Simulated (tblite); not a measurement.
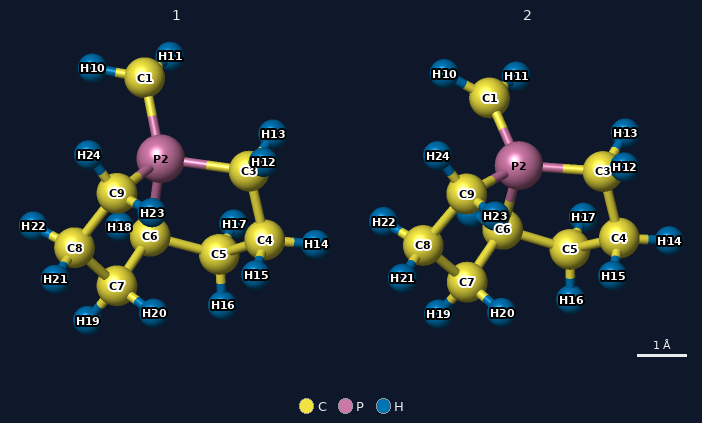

Two geometries of C8H15P, drawn at one scale. One is the start of a relaxation, the other its converged end. Style: ball-and-stick. Shown at a tilt.

Computed with GFN2-xTB geometry optimisation, gas phase (tblite 0.8.0). 

**Which one is relaxed?**

Structure 1 is the relaxed one. Over 59 geometry steps the energy falls by 1.235 eV. The atom that moves furthest after the best rigid fit is C1 (0.57 Å). By element the largest moves are C 0.57 Å, H 0.56 Å, P 0.35 Å. Some distances before and after: P2–C3 1.725 → 1.838 Å, P2–C6 1.825 → 1.915 Å, P2–C9 1.751 → 1.837 Å, C4–C5 1.556 → 1.531 Å. Bond angles that change, for instance: C1–P2–C6 101.3° → 137.6°, C3–P2–C9 125.6° → 110.2°, P2–C1–H10 122.6° → 111.6°. Cost: 0.56 s on 1 thread of Arm Neoverse V1, on a shared host.
